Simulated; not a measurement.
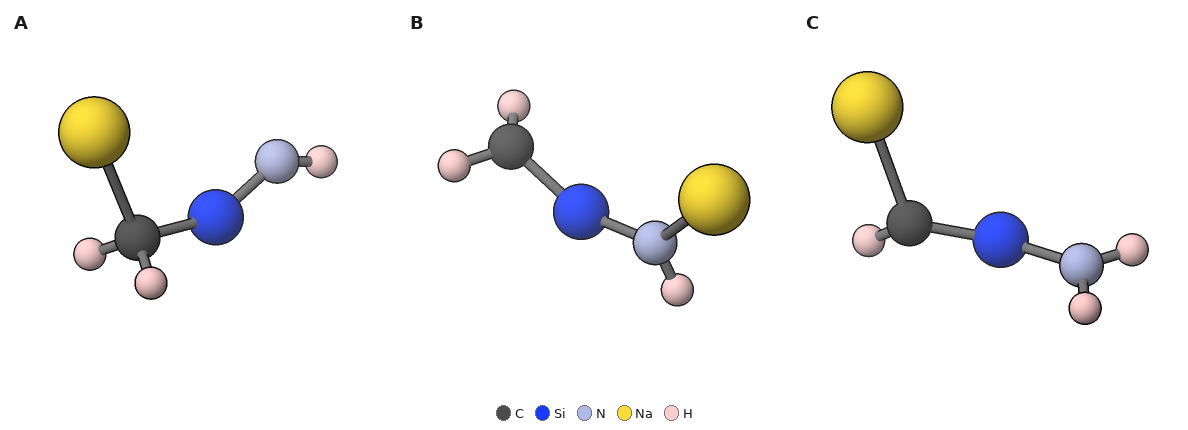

3 stationary structures of one formula. Charge +1, singlet. Geometries: PBE-D4/def2-SVP. Electronic energies: PBE-D4/def2-SVP, without zero-point energy. No frequency run is at hand to confirm each as a minimum. Each is one conformer, not always the lowest.

Question: Which structure is the most stable?

Answer: B is lowest (Cs); A lies 24.3 kJ/mol above it (Cs), C lies 64.0 kJ/mol above it (C1).

Time and hardware: 3 timed runs behind this (inputs of 7 atoms) took 18 to 28 s of wall time each, on 2 threads of Arm Neoverse V1. The hosts were shared with other jobs. The program was a development build.
